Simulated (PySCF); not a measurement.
# C₆H₁₁N: a tour of settings

Aim: see how C₆H₁₁N (`C1CC([C@@H]2CN2)C1`) answers to the choice of functional, basis, grid and SCF options.

Programs: PySCF 2.14.0, with density-fitted response routines of our own. Each step states its level of theory. These are calculated values for one molecule in the gas phase, unless marked as measured. Atoms count from 0, in the outputs and in this text.

### 1 Starting geometry

18 atoms, charge 0, multiplicity 1; geometry from: GFN2-xTB.

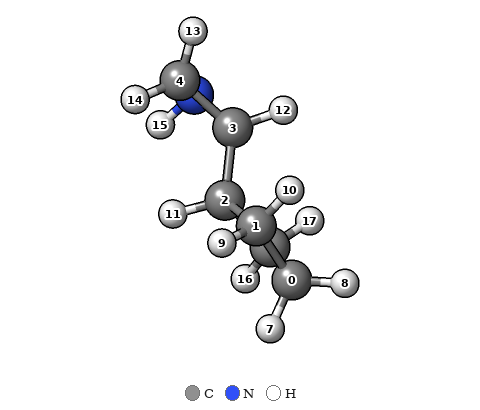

As it starts; carbon grey, nitrogen blue, hydrogen white, atoms numbered.

### 2 J couplings: PBE0/6-31G*

What the job is given:

```
{"job": {"kind": "j", "xc": "PBE0", "basis": "6-31G*", "scf": {"guess": "1e", "max_cycle": 97}}, "charge": 0, "multiplicity": 1}
C      2.114155    -0.428982     0.523319
C      1.315386    -0.134950    -0.755499
C      0.121957     0.328627     0.104632
C     -1.205856    -0.303049    -0.213372
C     -2.171629     0.378823    -1.104225
N     -2.439886     0.239851     0.310576
C      0.846902    -0.199158     1.359745
H      2.891943     0.306391     0.718438
H      2.547734    -1.424438     0.589456
H      1.739234     0.615815    -1.418998
H      1.086728    -1.027509    -1.334770
H      0.019100     1.416949     0.116381
H     -1.189592    -1.388707    -0.231198
H     -2.811930    -0.211266    -1.745088
H     -1.910339     1.351003    -1.506966
H     -2.311284     1.099147     0.837290
H      0.942729     0.507171     2.181639
H      0.405889    -1.119399     1.736989
```

Method: PBE0/6-31G* indirect spin-spin coupling, non-relativistic, gas phase.

Started as:

```sh
$ OMP_NUM_THREADS=1 python probes_run.py task.json out
```

This one command runs all jobs of the session in turn.

The program printed:

```text
final grid: 137336 points
cycle   1  E = -214.6368706361  dE =  1.623e+01  |g| = 8.957e+00  |ddm| = 9.169e+01
cycle   2  E = -185.3194382956  dE =  2.932e+01  |g| = 1.427e+01  |ddm| = 9.075e+01
cycle   3  E = -256.5651830918  dE = -7.125e+01  |g| = 8.811e+00  |ddm| = 2.072e+01
cycle   4  E = -261.4057460484  dE = -4.841e+00  |g| = 8.229e+00  |ddm| = 1.663e+01
cycle   5  E = -282.6285101328  dE = -2.122e+01  |g| = 4.713e+00  |ddm| = 1.769e+01
cycle   6  E = -283.5040124080  dE = -8.755e-01  |g| = 4.038e+00  |ddm| = 1.200e+01
cycle   7  E = -289.4272278094  dE = -5.923e+00  |g| = 7.741e-01  |ddm| = 8.184e+00
cycle   8  E = -289.5174908158  dE = -9.026e-02  |g| = 4.914e-01  |ddm| = 1.022e+00
cycle   9  E = -289.5678051418  dE = -5.031e-02  |g| = 2.779e-01  |ddm| = 5.513e-01
cycle  10  E = -289.5882019777  dE = -2.040e-02  |g| = 7.520e-02  |ddm| = 4.558e-01
cycle  11  E = -289.5890306870  dE = -8.287e-04  |g| = 4.373e-02  |ddm| = 9.080e-02
cycle  12  E = -289.5894514604  dE = -4.208e-04  |g| = 1.008e-02  |ddm| = 4.374e-02
cycle  13  E = -289.5894749950  dE = -2.353e-05  |g| = 1.286e-03  |ddm| = 1.133e-02
cycle  14  E = -289.5894753884  dE = -3.934e-07  |g| = 4.022e-04  |ddm| = 1.885e-03
cycle  15  E = -289.5894754266  dE = -3.818e-08  |g| = 9.434e-05  |ddm| = 4.293e-04
cycle  16  E = -289.5894754287  dE = -2.166e-09  |g| = 1.964e-05  |ddm| = 1.261e-04
cycle  17  E = -289.5894754288  dE = -8.868e-11  |g| = 7.469e-06  |ddm| = 2.880e-05
converged SCF energy = -289.5894754288

Indirect spin-spin couplings (Hz)
  i      j    bonds     total        FC       PSO       DSO        SD
  0 C    1 C    1     42.888    41.760     0.918     0.210         -
  0 C    2 C    2     -6.545    -6.485    -0.117     0.057         -
  0 C    3 C    3      4.553     4.567     0.019    -0.034         -
  0 C    6 C    1     43.141    42.029     0.901     0.210         -
  0 C    7 H    1    148.948   147.421     0.636     0.891         -
  0 C    8 H    1    148.530   147.062     0.589     0.879         -
  0 C    9 H    2     -3.915    -4.058     0.356    -0.213         -
  0 C   10 H    2     -4.108    -4.288     0.339    -0.159         -
  0 C   11 H    3      1.409     1.491     0.144    -0.226         -
  0 C   12 H    4     -0.258    -0.252     0.064    -0.070         -
  0 C   16 H    2     -3.901    -4.042     0.352    -0.212         -
  0 C   17 H    2     -4.072    -4.248     0.336    -0.161         -
  1 C    2 C    1     44.959    43.894     0.813     0.252         -
  1 C    3 C    2     -0.796    -0.726    -0.116     0.046         -
  1 C    4 C    3      0.819     0.818     0.010    -0.009         -
  1 C    5 N    3     -0.102    -0.145     0.065     0.028    -0.050
  1 C    6 C    2     -7.650    -7.598    -0.092     0.040         -
  1 C    7 H    2     -4.037    -4.196     0.328    -0.169         -
  1 C    8 H    2     -3.802    -3.937     0.339    -0.203         -
  1 C    9 H    1    148.261   146.792     0.545     0.924         -
  1 C   10 H    1    150.895   149.358     0.567     0.970         -
  1 C   11 H    2     -4.068    -4.272     0.272    -0.068         -
  1 C   12 H    3      0.904     0.847    -0.027     0.084         -
  1 C   13 H    4      0.510     0.561     0.103    -0.153         -
  1 C   14 H    4     -0.187    -0.209    -0.001     0.023         -
  1 C   15 H    4     -0.752    -0.674     0.156    -0.234         -
  1 C   16 H    3      6.473     6.686     0.221    -0.435         -
  1 C   17 H    3      1.246     1.379     0.127    -0.260         -
  2 C    3 C    1     62.573    63.144    -0.879     0.307         -
  2 C    4 C    2     -0.423    -0.324    -0.110     0.011         -
  2 C    5 N    2      0.805     0.635     0.176     0.000    -0.006
  2 C    6 C    1     45.886    44.806     0.827     0.253         -
  2 C    7 H    3      1.212     1.333     0.092    -0.212         -
  2 C    8 H    3      6.467     6.696     0.153    -0.382         -
  2 C    9 H    2     -3.620    -3.779     0.252    -0.094         -
  2 C   10 H    2     -3.670    -3.944     0.309    -0.035         -
  2 C   11 H    1    147.927   146.284     0.378     1.266         -
  2 C   12 H    2      4.675     4.738    -0.046    -0.016         -
  2 C   13 H    3      0.542     0.703     0.195    -0.356         -
  2 C   14 H    3      2.746     2.726    -0.141     0.161         -
  2 C   15 H    3      5.117     5.066    -0.159     0.211         -
  2 C   16 H    2     -3.617    -3.774     0.251    -0.093         -
  2 C   17 H    2     -3.758    -4.028     0.305    -0.034         -
  3 C    4 C    1     32.521    32.843    -0.555     0.233         -
  3 C    5 N    1      3.302     2.947     0.392    -0.092     0.054
  3 C    6 C    2     -1.233    -1.132    -0.145     0.044         -
  3 C    7 H    4     -0.528    -0.422     0.203    -0.308         -
  3 C    8 H    4      0.799     0.867     0.078    -0.145         -
  3 C    9 H    3      2.882     2.961     0.096    -0.175         -
  3 C   10 H    3      6.974     6.832    -0.172     0.313         -
  3 C   11 H    2     -3.795    -3.807    -0.052     0.064         -
  3 C   12 H    1    172.931   171.628     0.032     1.271         -
  3 C   13 H    2     -2.150    -2.129     0.254    -0.275         -
  3 C   14 H    2     -2.019    -1.994     0.213    -0.238         -
  3 C   15 H    2     -1.665    -1.617     0.310    -0.357         -
  3 C   16 H    3      2.741     2.849     0.076    -0.184         -
  3 C   17 H    3      6.707     6.625    -0.222     0.303         -
  4 C    5 N    1      2.858     2.723     0.161    -0.076     0.051
  4 C    6 C    3      4.870     4.936    -0.000    -0.065         -
  4 C   10 H    4     -0.160    -0.157    -0.020     0.017         -
  4 C   11 H    3      2.236     2.122    -0.000     0.114         -
  4 C   12 H    2     -1.631    -1.610     0.253    -0.274         -
  4 C   13 H    1    175.016   173.815     0.268     0.933         -
  4 C   14 H    1    168.089   166.751     0.365     0.973         -
  4 C   15 H    2     -2.518    -2.448     0.400    -0.470         -
  4 C   17 H    4     -0.341    -0.238     0.151    -0.254         -
  5 N    6 C    3      0.126     0.124    -0.002     0.004     0.001
  5 N   11 H    3     -0.530    -0.572     0.001    -0.013     0.054
  5 N   12 H    2     -6.734    -6.653    -0.241     0.088     0.073
  5 N   13 H    2     -6.028    -5.909    -0.320     0.126     0.075
  5 N   14 H    2      0.308     0.339    -0.206     0.165     0.010
  5 N   15 H    1    -62.594   -60.081    -2.005    -0.391    -0.117
  6 C    7 H    2     -4.088    -4.244     0.324    -0.168         -
  6 C    8 H    2     -3.779    -3.911     0.334    -0.202         -
  6 C    9 H    3      6.418     6.630     0.223    -0.435         -
  6 C   10 H    3      1.166     1.302     0.124    -0.260         -
  6 C   11 H    2     -3.375    -3.577     0.267    -0.065         -
  6 C   12 H    3      2.255     2.199    -0.033     0.089         -
  6 C   13 H    4      0.880     0.975     0.203    -0.298         -
  6 C   14 H    4     -0.551    -0.487     0.154    -0.217         -
  6 C   15 H    4     -0.246    -0.280    -0.032     0.067         -
  6 C   16 H    1    147.757   146.273     0.557     0.927         -
  6 C   17 H    1    151.325   149.805     0.549     0.972         -
  7 H    8 H    2    -15.639   -14.638     1.330    -2.331         -
  7 H    9 H    3      9.647     9.746    -0.182     0.083         -
  7 H   10 H    3      7.294     8.317     1.387    -2.409         -
  7 H   11 H    4     -0.372    -0.149     0.113    -0.336         -
  7 H   12 H    5     -0.291     0.203     0.838    -1.332         -
  7 H   13 H    6     -0.373     0.002     0.657    -1.033         -
  7 H   14 H    6     -0.224    -0.001     0.407    -0.630         -
  7 H   15 H    6     -0.244    -0.019     0.417    -0.643         -
  7 H   16 H    3      9.707     9.804    -0.188     0.091         -
  7 H   17 H    3      7.324     8.347     1.386    -2.408         -
  8 H    9 H    3      2.551     3.431     1.117    -1.997         -
  8 H   10 H    3      9.833     9.914    -0.225     0.144         -
  8 H   11 H    4     -1.905    -1.054     1.321    -2.172         -
  8 H   13 H    6     -0.260     0.034     0.497    -0.791         -
  8 H   14 H    6     -0.287     0.052     0.608    -0.948         -
  8 H   15 H    6     -0.235     0.113     0.628    -0.976         -
  8 H   16 H    3      2.562     3.441     1.115    -1.995         -
  8 H   17 H    3      9.819     9.900    -0.224     0.143         -
  9 H   10 H    2    -15.822   -14.894     1.208    -2.136         -
  9 H   11 H    3      8.815     8.795    -0.382     0.402         -
  9 H   12 H    4     -0.731    -0.205     0.760    -1.286         -
  9 H   13 H    5     -0.302     0.002     0.382    -0.687         -
  9 H   15 H    5     -0.330    -0.024     0.485    -0.791         -
  9 H   16 H    4      1.408     2.035     0.878    -1.505         -
  9 H   17 H    4     -1.917    -1.024     1.365    -2.259         -
 10 H   11 H    3      6.393     7.323     1.323    -2.253         -
 10 H   12 H    4      0.250    -0.299    -1.104     1.653         -
 10 H   15 H    5     -0.465     0.009     0.770    -1.244         -
 10 H   16 H    4     -1.922    -1.027     1.363    -2.259         -
 10 H   17 H    4     -0.386    -0.108     0.171    -0.449         -
 11 H   12 H    3      7.317     8.390     1.548    -2.621         -
 11 H   13 H    4     -0.814    -0.197     0.942    -1.559         -
 11 H   14 H    4      0.271    -0.288    -1.152     1.711         -
 11 H   16 H    3      8.583     8.552    -0.380     0.411         -
 11 H   17 H    3      6.253     7.176     1.326    -2.250         -
 12 H   13 H    3      3.523     3.735    -0.037    -0.176         -
 12 H   14 H    3      0.631     1.747     1.619    -2.735         -
 12 H   15 H    3      5.776     7.036     2.010    -3.269         -
 12 H   16 H    4     -0.711    -0.182     0.753    -1.282         -
 12 H   17 H    4      0.239    -0.314    -1.132     1.685         -
 13 H   14 H    2     -3.641    -2.415     1.570    -2.797         -
 13 H   15 H    3      5.908     7.231     2.072    -3.394         -
 13 H   16 H    5     -0.631    -0.170     0.791    -1.251         -
 13 H   17 H    5     -0.434    -0.109     0.568    -0.893         -
 14 H   15 H    3      9.875    10.144    -0.032    -0.238         -
 14 H   16 H    5     -0.345    -0.068     0.438    -0.715         -
 14 H   17 H    5     -0.478    -0.043     0.711    -1.145         -
 15 H   16 H    5      0.244     0.092    -0.422     0.574         -
 16 H   17 H    2    -15.864   -14.937     1.202    -2.129         -
```

Run time: 18 s. Hardware: 1 thread of AMD EPYC 9R14, shared host; peak memory 0.75 GiB.

Despite a poor start guess, the SCF converged in 17 cycles.

This basis has no tight s functions, so the Fermi-contact terms are rough.

Couplings of 1 Hz or more over one to four bonds, nine at most for each number (isotopes 13C, 1H, 15N):

```csv
pair,bonds,J (Hz),Fermi contact (Hz),dihedral (°)
C4–H13,1,175.0,173.8,–
C3–H12,1,172.9,171.6,–
C4–H14,1,168.1,166.8,–
C6–H17,1,151.3,149.8,–
C1–H10,1,150.9,149.4,–
C0–H7,1,148.9,147.4,–
C0–H8,1,148.5,147.1,–
C1–H9,1,148.3,146.8,–
C2–H11,1,147.9,146.3,–
H16–H17,2,-15.9,-14.9,–
H9–H10,2,-15.8,-14.9,–
H7–H8,2,-15.6,-14.6,–
C1–C6,2,-7.7,-7.6,–
N5–H12,2,-6.7,-6.7,–
C0–C2,2,-6.5,-6.5,–
N5–H13,2,-6.0,-5.9,–
C2–H12,2,4.7,4.7,–
C0–H10,2,-4.1,-4.3,–
H14–H15,3,9.9,10.1,-3
H8–H10,3,9.8,9.9,13
H8–H17,3,9.8,9.9,-13
H7–H16,3,9.7,9.8,-13
H7–H9,3,9.6,9.7,13
H9–H11,3,8.8,8.8,-14
H11–H16,3,8.6,8.6,14
H7–H17,3,7.3,8.3,-140
H11–H12,3,7.3,8.4,-179
H10–H16,4,-1.9,-1.0,–
H9–H17,4,-1.9,-1.0,–
H8–H11,4,-1.9,-1.1,–
H9–H16,4,1.4,2.0,–
```

The spin-dipole term was solved for some atoms only; pairs without it lack that part.

Quadrupole couplings from the field gradients of the same density:

| atom | isotope | eQq/h (MHz) | η |
| --- | --- | --- | --- |
| N5 | 14N | -3.888 | 0.63 |

### 3 Ultraviolet spectrum: PBE0/def2-SVPD

Settings changed since step 2:

```diff
@@ -1,2 +1,2 @@
-{"job": {"kind": "j", "xc": "PBE0", "basis": "6-31G*", "scf": {"guess": "1e", "max_cycle": 97}}, "charge": 0, "multiplicity": 1}
+{"job": {"kind": "uv", "xc": "PBE0", "basis": "def2-SVPD", "nstates": 3, "ntriplets": 0, "tda": false, "scf": {"aux": "def2-qzvpp-jkfit"}}, "charge": 0, "multiplicity": 1}
 C      2.114155    -0.428982     0.523319
```

With the program's defaults for keys left out, this is: TDDFT PBE0/def2-SVPD, vertical, gas phase, core orbitals frozen in the response.

The program printed:

```text
final grid: 137336 points
cycle   1  E = -289.3679493505  dE =  9.405e-01  |g| = 3.692e-01  |ddm| = 7.447e+00
cycle   2  E = -289.3625334251  dE =  5.416e-03  |g| = 4.187e-01  |ddm| = 2.842e+00
cycle   3  E = -289.4066419752  dE = -4.411e-02  |g| = 4.772e-02  |ddm| = 1.509e+00
cycle   4  E = -289.4070356939  dE = -3.937e-04  |g| = 2.114e-02  |ddm| = 1.975e-01
cycle   5  E = -289.4071276276  dE = -9.193e-05  |g| = 7.000e-03  |ddm| = 7.267e-02
cycle   6  E = -289.4071381384  dE = -1.051e-05  |g| = 1.524e-03  |ddm| = 3.095e-02
cycle   7  E = -289.4071386804  dE = -5.420e-07  |g| = 2.877e-04  |ddm| = 4.537e-03
cycle   8  E = -289.4071387001  dE = -1.970e-08  |g| = 6.060e-05  |ddm| = 1.194e-03
cycle   9  E = -289.4071387010  dE = -8.451e-10  |g| = 2.367e-05  |ddm| = 2.635e-04
converged SCF energy = -289.4071387010

Static polarisability (au): isotropic 74.547, principal 64.547 72.202 86.893

Singlet excitations
state   eV       nm        f      main configurations
  1   6.4561    192.0   0.00827   H->L 0.73, H->L+1 0.22
  2   6.8341    181.4   0.00726   H->L+1 0.64, H->L 0.19, H->L+2 0.10
  3   7.0508    175.8   0.04177   H->L+2 0.84
```

Run time: 30 s. Hardware: 1 thread of AMD EPYC 9R14, shared host; peak memory 0.79 GiB.

Frontier orbitals and where they lie:

| orbital | eV | atoms |
| --- | --- | --- |
| HOMO−3 | -8.88 | C0 14 %, C6 14 %, C1 13 % |
| HOMO−2 | -8.63 | C1 18 %, C6 16 %, C2 16 % |
| HOMO−1 | -8.37 | C2 18 %, C6 17 %, C0 14 % |
| HOMO | -6.87 | N5 53 %, C4 14 %, C3 12 % |
| LUMO | 0.79 | H11 18 %, C2 10 %, H15 10 % |
| LUMO+1 | 0.93 | C0 13 %, H10 11 %, H8 11 % |
| LUMO+2 | 1.19 | C4 12 %, C6 10 %, H14 10 % |

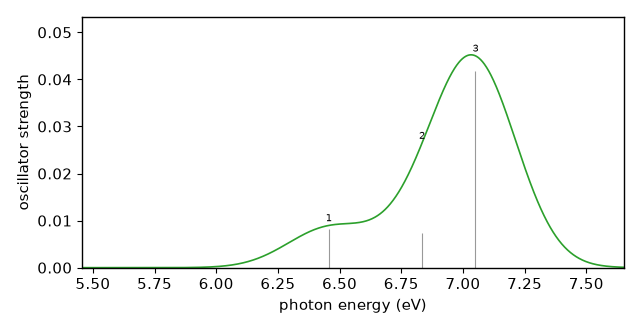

Absorption spectrum from the 3 singlet states computed; above the last one it falls off for lack of states. Lines are broadened to a width of 0.40 eV (Gaussian).

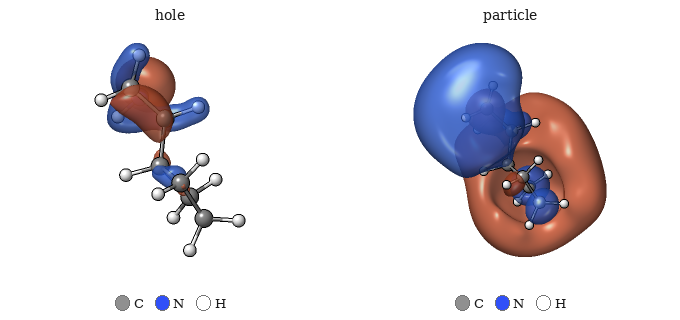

Leading natural transition orbitals of singlet state 3: the electron leaves the hole (left) for the particle orbital (right).

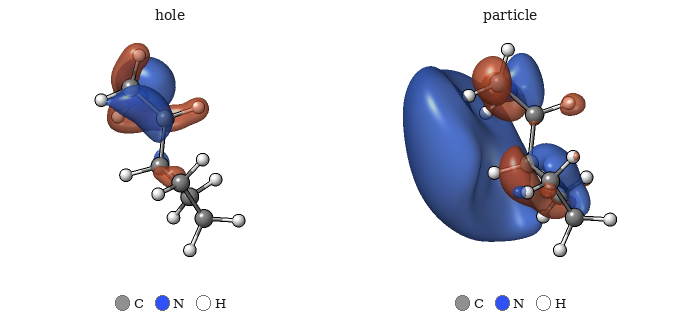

Leading natural transition orbitals of singlet state 1: the electron leaves the hole (left) for the particle orbital (right).

Further results of this job:

| property | computed |
| --- | --- |
| dipole moment (D) | 1.73 |
| polarisability (Å³) | 11.05 |
| HOMO–LUMO gap (eV) | 7.65 |
| −ε(HOMO) (eV) | 6.87 |

The fields below are evaluated on a grid from the run's orbitals.

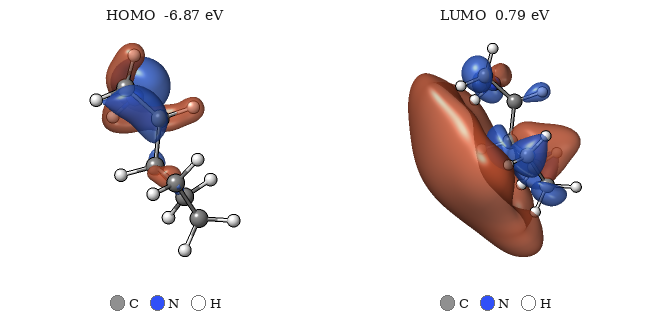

Frontier orbitals at PBE0/def2-SVPD; each surface holds 70 % of the orbital's density, blue and red mark the sign.

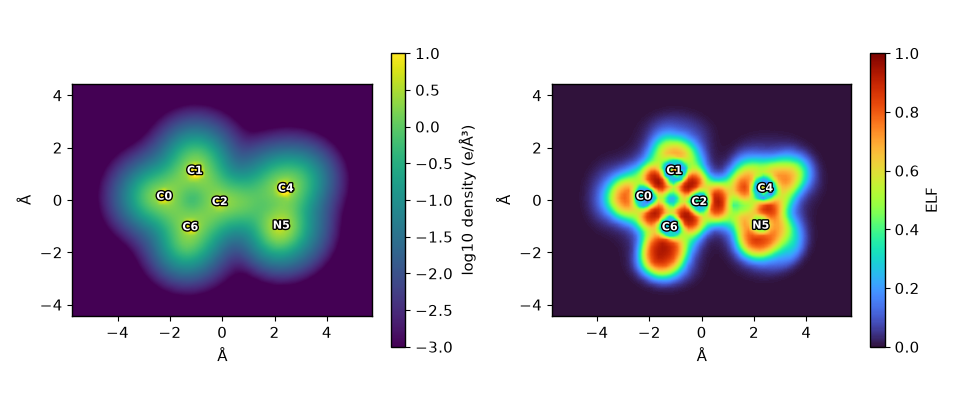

Density (left) and ELF (right) in a plane through or near 6 of the atoms.

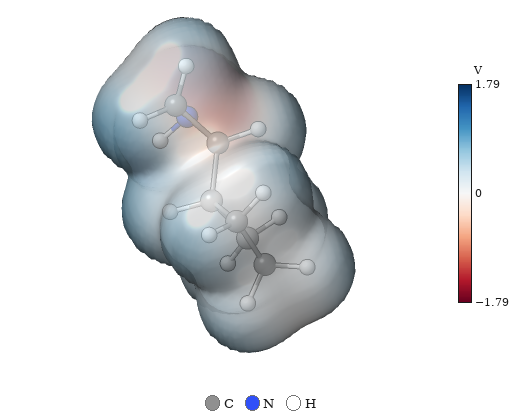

Electrostatic potential on the surface of density 0.002 e/bohr³; red is low, blue high. It runs from -1.79 V near N5 to 1.27 V near H15.

(Part 1 of 2 ends here.)
